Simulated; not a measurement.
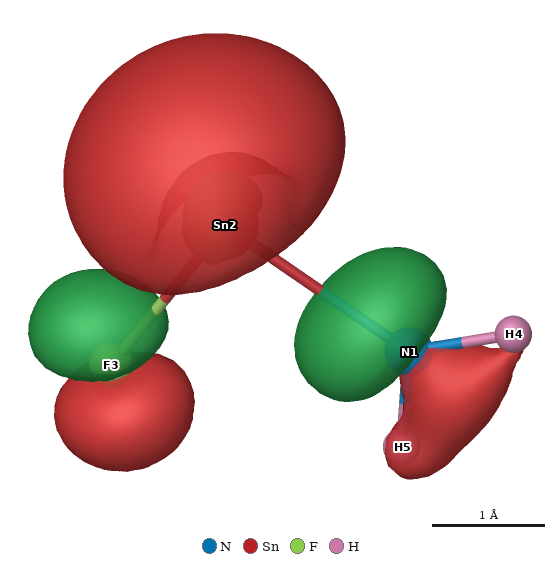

The picture shows: FH2NSn (SMILES [NH2][Sn][F]). The HOMO−1 at ±0.15 Å⁻³ᐟ² (green and red are the two phases), seen at a tilt.

Core potentials replace the inner electrons of Sn.

Theory: RKS LDA/def2-SVP.

```csv
atom,x (Å),y (Å),z (Å)
N,-0.3107,0.5020,-0.3802
Sn,0.3766,-0.0324,1.4392
F,0.9612,-1.7583,0.7177
H,-0.7660,1.3771,-0.6594
H,-0.2113,-0.1620,-1.1588
```

Question: What is the character of this orbital?

Answer: It lies mainly on Sn2 (about 55 %), F3 (about 20 %) and N1 (about 15 %); it is symmetric in the molecular plane (an in-plane orbital: σ, lone-pair or in-plane π type). Its energy is −6.51 eV.

The LDA/def2-SVP relaxation behind this (5 atoms in its input) took 9.3 s of wall time on one thread of Intel Xeon 6975P-C (Granite Rapids). The host was shared, so the time is rough. The program was a development build.
